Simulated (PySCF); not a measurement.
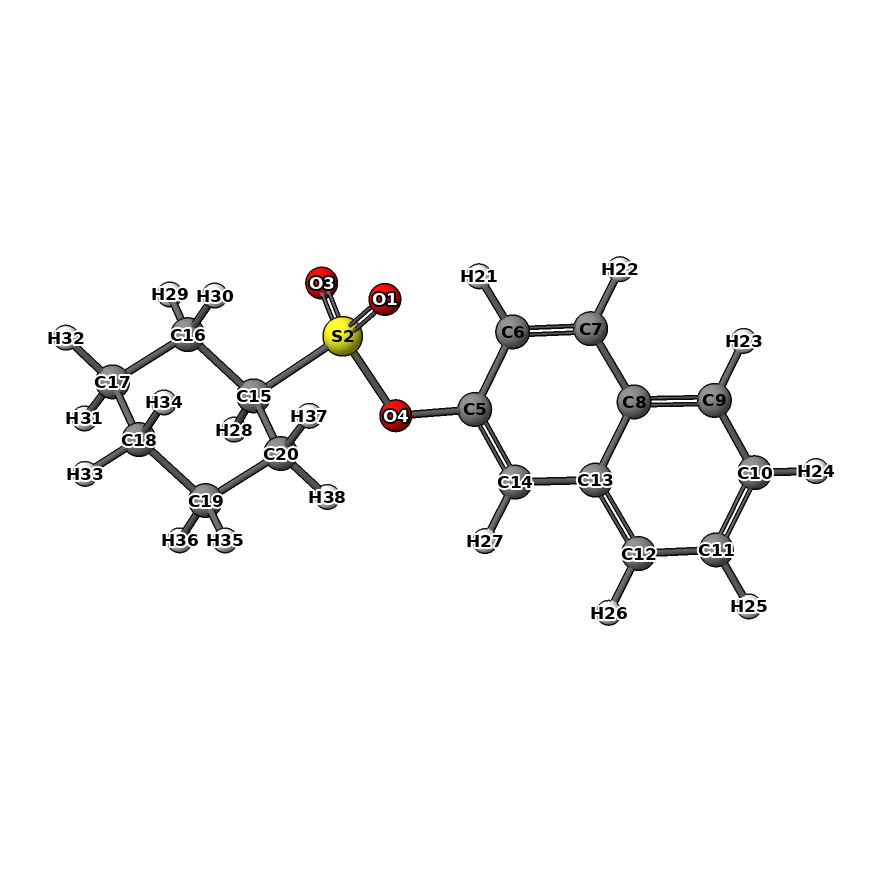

The questions are on isotropic NMR shieldings of the H atoms. Computed geometry: GFN2-xTB optimisation. No frequency run is at hand to confirm it as a minimum. Method: GIAO KT3/pcSseg-1 NMR shielding, non-relativistic, gas phase (PySCF 2.14.0).

Give the isotropic NMR shieldings of the H atoms atom by atom.

```csv
atom,σ (ppm)
H21,23.52
H22,24.01
H23,24.00
H24,24.31
H25,24.27
H26,24.08
H27,24.63
H28,28.56
H29,29.38
H30,30.17
H31,30.37
H32,29.68
H33,29.97
H34,30.47
H35,29.73
H36,30.35
H37,29.98
H38,29.15
```

The KT3/pcSseg-1 NMR shielding run behind this (38 atoms in its input) took 23 s (wall time) on 2 threads of AMD EPYC 7R13, with a peak memory of 1.1 GiB. The host was shared with other jobs, which can slow a run.
